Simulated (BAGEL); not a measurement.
# GeH2F (SMILES [F][GeH2]): levels of theory compared

We compute a comparison of 3 runs (NEVPT2(13,10)/6-31G*, CASPT2(13,10)/cc-pVTZ, NEVPT2(13,10)/cc-pVTZ) of GeH2F. 

The calculation is run with BAGEL 1.2.2.

7 further runs of the same task are left out: 3 that didn't finish, 4 set aside as unsound or not needed.

**1. The structure to begin with**

GeH2F: 4 atoms, total charge 0, spin state doublet. SMILES: `[F][GeH2]`. The Ge2–H4 distance was set to 2.014 Å, away from the relaxed value.

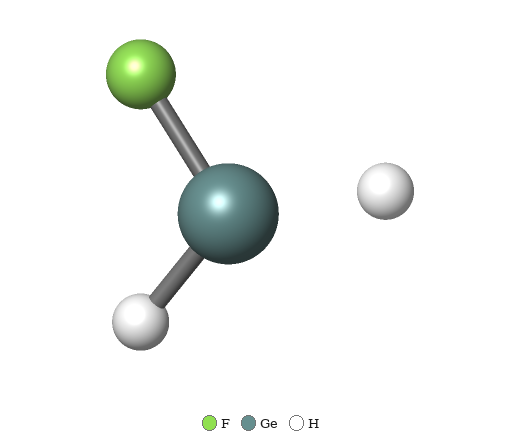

The structure, seen from a chosen angle (fluorine green, germanium teal, hydrogen white).

**2. A single-point energy at NEVPT2(13,10)/6-31G(d) (density fitting with cc-pvqz-jkfit, spherical functions) (run 1)**

File calc.json:

```json
{ "bagel": [

{
  "title": "molecule",
  "basis": "6-31gs.json",
  "df_basis": "cc-pvqz-jkfit",
  "angstrom": true,
  "geometry": [
    { "atom": "F", "xyz": [    0.022798,   -1.035130,    1.461799 ] },
    { "atom": "Ge", "xyz": [    0.190298,   -0.672930,   -0.237301 ] },
    { "atom": "H", "xyz": [   -1.194202,   -0.977530,   -0.862201 ] },
    { "atom": "H", "xyz": [    0.690400,    1.276000,   -0.323100 ] }
  ]
},
{ "title": "hf", "charge": 1 },
{ "title": "casscf", "nstate": 1, "nact": 10, "nclosed": 15, "nspin": 1, "maxiter": 200, "natocc": true },
{ "title": "nevpt2", "nstate": 1, "nact": 10, "nclosed": 15, "nspin": 1, "maxiter": 200, "natocc": true, "ncore": 10 }

]}
```

The basis set 6-31G* is read from a file made from the Basis Set Exchange's data (not shown).

Run with:

```sh
$ BAGEL_NUM_THREADS=1 BAGEL calc.json > calc.out
```

Output:

```text
* using 1 threads per process

  ===============================================================
  ===============================================================

  *** Geometry ***

  { "atom" : "F", "xyz" : [      0.043082,     -1.956112,      2.762400 ] },
  { "atom" : "Ge", "xyz" : [      0.359611,     -1.271653,     -0.448434 ] },
  { "atom" : "H", "xyz" : [     -2.256715,     -1.847264,     -1.629324 ] },
  { "atom" : "H", "xyz" : [      1.304667,      2.411291,     -0.610571 ] },

  Number of auxiliary basis functions:      426

  Since a DF basis is specified, we compute 2- and 3-index integrals:
    o Being stored without compression. Storage requirement is 0.009 GB

  Number of basis functions:       50
  Number of electrons      :       43

[... 15 lines left out ...]
    * SCF iteration converged.
[... 1 line left out ...]
    * Permanent dipole moment:
[... 22 lines left out ...]
    * Second-order optimization converged. *
[... 5 lines left out ...]
      0  0     -2175.62054589     3.76e-03      0.02
      1  0     -2175.71644409     1.08e-03      0.02
      2  0     -2175.72195670     3.19e-04      0.02
[... 15 lines of this table left out ...]
     18  0 *   -2175.72254753     4.58e-11      0.02

     * ci vector, state   0, <S^2> = 0.7500
       222222a...    -0.9847874332
       22222.a2..    -0.0694553389

    * METHOD: CASSCF                              29.70

    * freezing 10 orbitals

  === DF-NEVPT2 calculation ===

    * 3-index integral transformation done
    * assembly done

      NEVPT2 correlation energy:   -0.2821606458      0.10

          (+0)     -0.1486662670
          (+0)'    -0.0021295796
          (+1)     -0.0035136933
          (+1)'    -0.0001198453
          (+2)     -0.0000541550
          (-1)     -0.0108392612
          (-1)'    -0.0431494350
          (-2)     -0.0736884093

      NEVPT2 total energy:       -2176.0047081765

    * METHOD: NEVPT2                             104.98

  ===============================================================
```

Run time: 2.3 min. Hardware: 1 thread of Arm Neoverse V2, shared host; peak memory 3.5 GiB.

**3. A single-point energy at CASPT2(13,10)/cc-pVTZ (density fitting with cc-pvqz-jkfit) (run 2)**

File job.json:

```json
{ "bagel": [

{
  "title": "molecule",
  "basis": "cc-pvtz.json",
  "df_basis": "cc-pvqz-jkfit",
  "angstrom": true,
  "geometry": [
    { "atom": "F", "xyz": [       0.022798,      -1.035130,       1.461799 ] },
    { "atom": "Ge", "xyz": [       0.190298,      -0.672930,      -0.237301 ] },
    { "atom": "H", "xyz": [      -1.194202,      -0.977530,      -0.862201 ] },
    { "atom": "H", "xyz": [       0.690400,       1.276000,      -0.323100 ] }
  ]
},

{ "title": "hf", "charge": 1 },

{ "title": "casscf", "nstate": 1, "nact": 10, "nclosed": 15, "nspin": 1, "maxiter": 200, "natocc": true },

{ "title": "print", "file": "orbitals.molden", "orbitals": true },

{ "title": "smith", "method": "caspt2", "ms": true, "xms": true, "sssr": true, "shift": 0.0, "ncore": 10 }

]}
```

The basis set cc-pVTZ is read from a file made from the Basis Set Exchange's data (not shown).

Run with:

```sh
$ BAGEL_NUM_THREADS=1 BAGEL job.json > job.out
```

Output:

```text
* using 1 threads per process

  ===============================================================
  ===============================================================

  *** Geometry ***

  { "atom" : "F", "xyz" : [      0.043082,     -1.956112,      2.762400 ] },
  { "atom" : "Ge", "xyz" : [      0.359611,     -1.271653,     -0.448434 ] },
  { "atom" : "H", "xyz" : [     -2.256715,     -1.847264,     -1.629324 ] },
  { "atom" : "H", "xyz" : [      1.304667,      2.411291,     -0.610571 ] },

  Number of auxiliary basis functions:      426

  Since a DF basis is specified, we compute 2- and 3-index integrals:
    o Being stored without compression. Storage requirement is 0.035 GB

  Number of basis functions:      101
  Number of electrons      :       43

[... 15 lines left out ...]
    * SCF iteration converged.
[... 1 line left out ...]
    * Permanent dipole moment:
[... 22 lines left out ...]
    * Second-order optimization converged. *
[... 11 lines left out ...]
     * ci vector, state   0, <S^2> = 0.7500
[... 3 lines left out ...]
    * METHOD: CASSCF                              54.59

    * METHOD: PRINT                                0.02

  === SMITH program ===

    * freezing 10 orbitals

    * Approximate memory requirement for SMITH calulation per MPI process:
      o Storage requirement for T-amplitude, lambda, and residual is 0.02 GB
      o Storage requirement for MO integrals is 0.01 GB
    * Calculating and saving rdm4f

    * Zeroth order energy : state  0      -10.4510063015

    * CASPT2 iteration is performed using redundant basis

      ---- iteration ----

        0    -0.31360268     0.01045142      0.61
        1    -0.31823033     0.00223999      0.62
        2    -0.31865428     0.00050624      0.64
[... 4 lines of this table left out ...]
        7    -0.31868468     0.00000077      0.66

      -------------------

    * CASPT2 energy : state  0    -2176.4251732977
        reference weight              0.9260997638

    * METHOD: SMITH                               15.90

  ===============================================================
```

Wall time 72 s (1 thread of Arm Neoverse V2, shared host); peak memory 3 GiB.

**4. The energy at NEVPT2(13,10)/cc-pVTZ (density fitting with cc-pvqz-jkfit) (run 3)**

File input.json:

```json
{ "bagel" : [

{
  "title" : "molecule",
  "basis" : "cc-pvtz.json",
  "df_basis" : "cc-pvqz-jkfit",
  "angstrom" : true,
  "geometry" : [
    { "atom" : "F", "xyz" : [    0.022798,   -1.035130,    1.461799 ] },
    { "atom" : "Ge", "xyz" : [    0.190298,   -0.672930,   -0.237301 ] },
    { "atom" : "H", "xyz" : [   -1.194202,   -0.977530,   -0.862201 ] },
    { "atom" : "H", "xyz" : [    0.690400,    1.276000,   -0.323100 ] }
  ]
},
{
  "title" : "hf",
  "charge" : 1
},
{
  "title" : "casscf",
  "nstate" : 1,
  "nact" : 10,
  "nclosed" : 15,
  "nspin" : 1,
  "maxiter" : 200,
  "natocc" : true
},
{
  "title" : "nevpt2",
  "nstate" : 1,
  "nact" : 10,
  "nclosed" : 15,
  "nspin" : 1,
  "maxiter" : 200,
  "natocc" : true,
  "ncore" : 10
}

]}
```

The basis set cc-pVTZ is read from a file made from the Basis Set Exchange's data (not shown).

Run with:

```sh
$ BAGEL_NUM_THREADS=1 BAGEL input.json > input.out
```

Output:

```text
* using 1 threads per process

  ===============================================================
  ===============================================================

  *** Geometry ***

  { "atom" : "F", "xyz" : [      0.043082,     -1.956112,      2.762400 ] },
  { "atom" : "Ge", "xyz" : [      0.359611,     -1.271653,     -0.448434 ] },
  { "atom" : "H", "xyz" : [     -2.256715,     -1.847264,     -1.629324 ] },
  { "atom" : "H", "xyz" : [      1.304667,      2.411291,     -0.610571 ] },

  Number of auxiliary basis functions:      426

  Since a DF basis is specified, we compute 2- and 3-index integrals:
    o Being stored without compression. Storage requirement is 0.035 GB

  Number of basis functions:      101
  Number of electrons      :       43

[... 15 lines left out ...]
    * SCF iteration converged.
[... 1 line left out ...]
    * Permanent dipole moment:
[... 22 lines left out ...]
    * Second-order optimization converged. *
[... 5 lines left out ...]
      0  0     -2175.99961787     3.97e-03      0.02
      1  0     -2176.10083327     1.08e-03      0.02
      2  0     -2176.10607616     2.74e-04      0.02
[... 14 lines of this table left out ...]
     17  0 *   -2176.10648862     9.05e-11      0.02

     * ci vector, state   0, <S^2> = 0.7500
       222222a...     0.9851589115
       22222.a2..     0.0662769997

    * METHOD: CASSCF                              54.58

    * freezing 10 orbitals

  === DF-NEVPT2 calculation ===

    * 3-index integral transformation done
    * assembly done

      NEVPT2 correlation energy:   -0.2834482884      0.41

          (+0)     -0.0463511486
          (+0)'    -0.0033944895
          (+1)     -0.0024289696
          (+1)'    -0.0001039330
          (+2)     -0.0000505194
          (-1)     -0.0213224094
          (-1)'    -0.0556238051
          (-2)     -0.1541730137

      NEVPT2 total energy:       -2176.3899369100

    * METHOD: NEVPT2                             105.88

  ===============================================================
```

It took 2.7 min on 1 thread of Arm Neoverse V2, shared host; peak memory 3.5 GiB.

**5. Overview of the runs**

```csv
run,level,target root,multistate,energy (Eh),wall time
1,"NEVPT2(13,10)/6-31G* (density fitting with cc-pvqz-jkfit, spherical functions)",0,–,-2176.004708,2.3 min
2,"CASPT2(13,10)/cc-pVTZ (density fitting with cc-pvqz-jkfit)",–,XMS,-2176.425173,72 s
3,"NEVPT2(13,10)/cc-pVTZ (density fitting with cc-pvqz-jkfit)",0,–,-2176.389937,2.7 min
```

**6. Outcome**

```
           quantity           value
run 3: total energy  -2176.38994 Eh
```

All runs together took 6.2 min, the longest 2.7 min.
